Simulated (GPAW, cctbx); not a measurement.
# How the k-point mesh changes the density of PbPt

PbPt (space group P6₃/mmc, No. 194); a = 4.382 Å and c = 5.528 Å. Three structure factors of the conventional cell, by PBE in GPAW, with meshes from 2 × 2 × 2 to 6 × 6 × 4 at a cutoff of 450 eV. The geometry is the one relaxed with PBE.

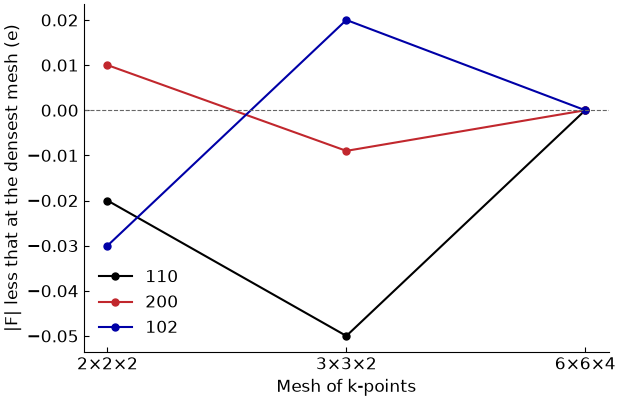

At 2 × 2 × 2 the worst of the three is off by 0.030 e from the last run. At 3 × 3 × 2, the last step before it, the difference is 0.050 e at most. Bonding changes these structure factors by 0.49, 0.39 and 0.28 e.

Values given without a source come from calculations.

What the underlying runs cost (PtPb), on shared hosts:

| program | run | level | atoms | k-mesh | cutoff | hardware | runs | wall time |
| --- | --- | --- | --- | --- | --- | --- | --- | --- |
| GPAW | SCF and density | PBE | 4 | 6×6×4 | 450 eV | 4 MPI ranks of Arm Neoverse N1 | 1 | 25 s |
| cctbx | structure factors | – | – | – | – | 1 thread of Arm Neoverse N1 | 3 | 0.41 to 0.47 s each |
| GPAW | SCF and density | PBE | 4 | 2×2×2 | 450 eV | 4 MPI ranks of Arm Neoverse N1 | 1 | 14 s |
| GPAW | SCF and density | PBE | 4 | 3×3×2 | 450 eV | 4 MPI ranks of Arm Neoverse N1 | 1 | 24 s |

Each time is that of one step. Some steps read the files of earlier runs, which need not all be listed here.
